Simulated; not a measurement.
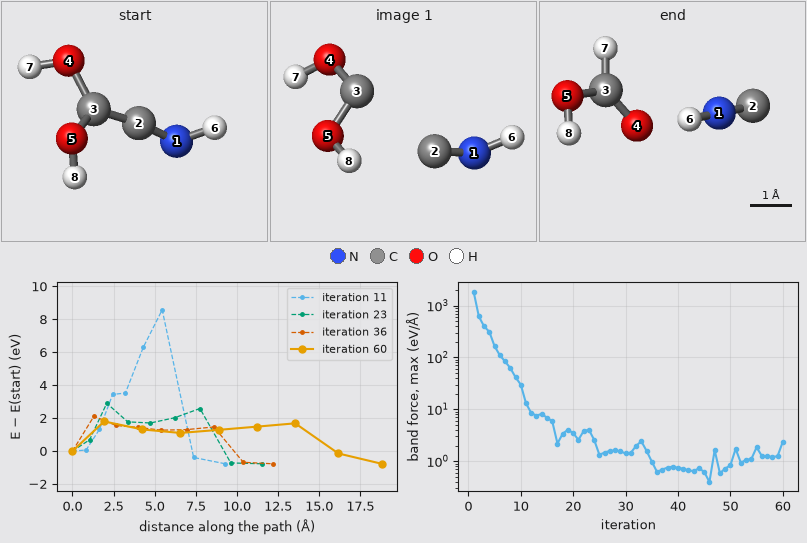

NEB run on C₂H₃NO₂. Images are numbered from 0 (start) to 8 (end). The plot follows the band through its iterations. Style: ball-and-stick. Shown from a free direction.

These are results of RKS PBE0/def2-SVPD, not measurements. Run with 7 movable images; climbing image; force threshold 0.05 eV/Å; iteration limit 60; starting path through a guess of the saddle point.

### Did the band converge, and can the barrier be trusted?

The result isn't final. The band hadn't converged when the run stopped after 60 iterations. The largest component of the band force went from 1900 to 2.4 eV/Å. The barrier read from it is provisional, though the highest image hardly moved in the last two iterations. The first iteration put the highest image at 581.20 eV. The energy climbs by 1.80 eV to image 1 and then falls by 2.57 eV, so the end point sits at −0.77 eV. The profile has 2 maxima (images 1, 6) with a dip at image 3 (+1.10 eV), which on an unconverged band is provisional.

Run time: the PBE0/def2-SVPD path search behind this (8 atoms in its input) lasted 16 min of wall time on 2 threads of Arm Neoverse V1, with a peak memory of 0.38 GiB. The host was shared with other jobs. The program was a development build.
